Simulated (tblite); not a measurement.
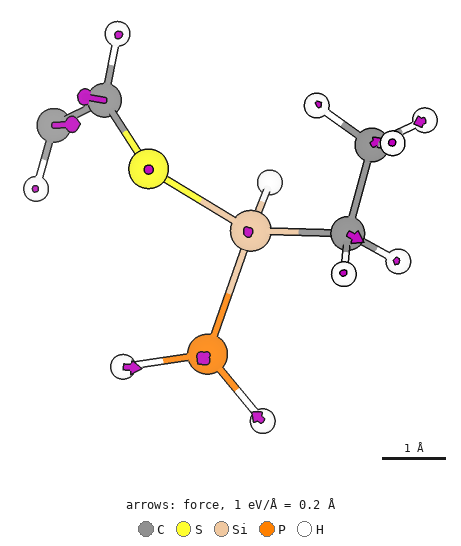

Starting geometry of C4H10PSSi (multiplicity 2) with the computed forces as purple arrows. A ball-and-stick model, seen at a tilt.

These are results of GFN2-xTB geometry optimisation, gas phase (tblite), not measurements. 

Question: Is this structure relaxed? If not, where do the atoms go?

Answer: It isn't relaxed: the largest force vector, on a C atom, is 4.20 eV/Å. The final displacements have little in common with the starting forces (cosine between the two patterns 0.13). The largest move after the best rigid fit is that of an H atom, 1.45 Å. Largest moves by element: H 1.45 Å, S 1.00 Å, C 0.66 Å, P 0.63 Å, Si 0.38 Å. Near-neighbour distances that change, for instance: C–S 1.759 → 1.865 Å, C–C 1.351 → 1.267 Å, H–P 1.461 → 1.383 Å, C–Si 1.850 → 1.907 Å. Among the angles between lasting bonds that change: C–C–H 124.3° → 147.4°, H–P–H 112.3° → 92.6°, Si–P–H 113.8° → 95.2°. Among other motions, groups turn about C–S by about 80°, S–Si by about 65°, C–C by about 45°. Over 147 geometry steps the energy falls by 129.8 kJ/mol.

Timing: the GFN2-xTB geometry optimisation behind this (17 atoms in its input) needed 1.2 s of wall time on one thread of Arm Neoverse V2, with a peak memory of 0.18 GiB. The host was shared, so the time is rough.
